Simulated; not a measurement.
# I on Au(111): the work function

The potential energy of an electron, averaged over planes parallel to the surface, for a clean slab of Au(111) and one with I on its upper face (PBE). Zero is each slab's Fermi level.

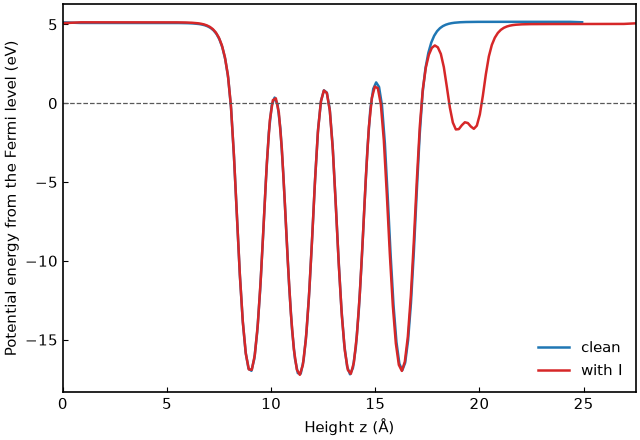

There is one I atom to 14.4 Å² of surface. I lowers the work function of the covered face from 5.16 to 5.02 eV; the bare lower face of the same slab stays at 5.13 eV. A drop means that the layer carries a dipole with its positive end outwards, of 0.01 e Å for each adsorbate. The slopes at the cell's edges are the counter-step of the dipole correction.

Values given without a source come from calculations.

Measured cost of the runs behind these results (PBE, cutoff 420 eV), all on 4 threads of Arm Neoverse V1, shared host:

| run | formula | atoms | k-mesh | wall time |
| --- | --- | --- | --- | --- |
| relaxation of atoms | Au | 4 | 12×12×1 | 14 s |
| relaxation of atoms and DOS | Au8I | 18 | 6×6×1 | 18 min |
